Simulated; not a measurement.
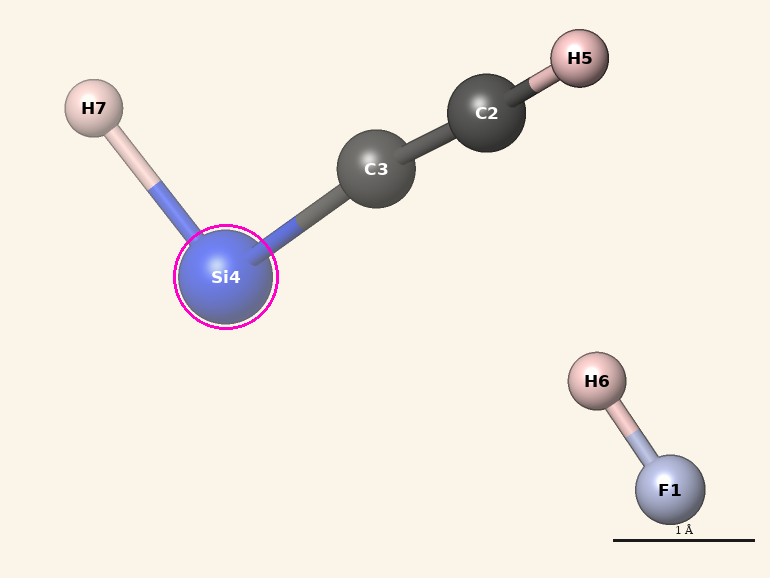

Orthographic view. Distant atoms are faded towards the background colour. The geometry was computed by an optimisation with PBE0-D4/def2-TZVP. No frequency run is at hand to confirm it as a minimum.

**Name the neighbours of the circled atom.**

The circled atom is Si4; it is bonded to C3, H7.

**Which atom is nearest the viewer?**

H5, 1.5 Å in front of the mean position.

**What is the shortest path along bonds from the circled atom to H5?**

Si4–C3–C2–H5, 3 bonds; through space the two are 4.12 Å apart.

**Of C3 and Si4, which is nearer the viewer?**

C3; the bond to Si4 points away from the viewer, so it looks shorter than its 1.84 Å.

The PBE0-D4/def2-TZVP run behind this (7 atoms in its input) took 18 s on 2 threads of AMD EPYC 7R13. The host was shared, so the time is rough. The program was a development build.
